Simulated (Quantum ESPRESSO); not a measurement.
# The band structure of blue phosphorene, 1 layer, rectangular cell

Blue phosphorene, 1 layer, rectangular cell, a = 3.280 Å and b = 5.681 Å in the plane. These bands were calculated in Quantum ESPRESSO with the PBE functional. Dots are the computed points. Zero is the top of the valence band.

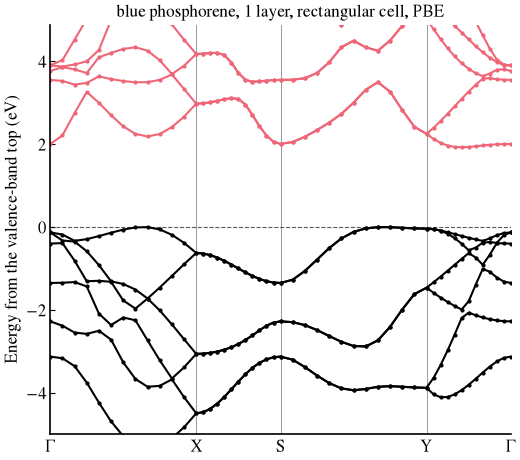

**Where on the path is the highest filled state?** Between Y and S (about 33 % of the way from Y).

**Where is the bottom of the conduction band?** Between Y and Γ (about 42 % of the way from Y).

**Is the gap on this path direct, and how large is it?** Indirect, 1.93 eV; the smallest vertical gap is 2.09 eV.

PBE as a rule gives too small a gap, so the measured one is probably larger.

Wall times in the study that this comes from, which may hold more runs than are used here (Quantum ESPRESSO's pw.x, PBE, P, 4 atoms, cutoff 40 Ry), all on 4 MPI ranks of Arm Neoverse V1, shared host:

| run | k-mesh | wall time |
| --- | --- | --- |
| SCF | 10×6×1 | 24 s |
| bands at fixed density | – | 57 s |

Each time is that of one step. Some steps read the files of earlier runs, which need not all be listed here.

[This study's Quantum ESPRESSO runs used version 7.5.]
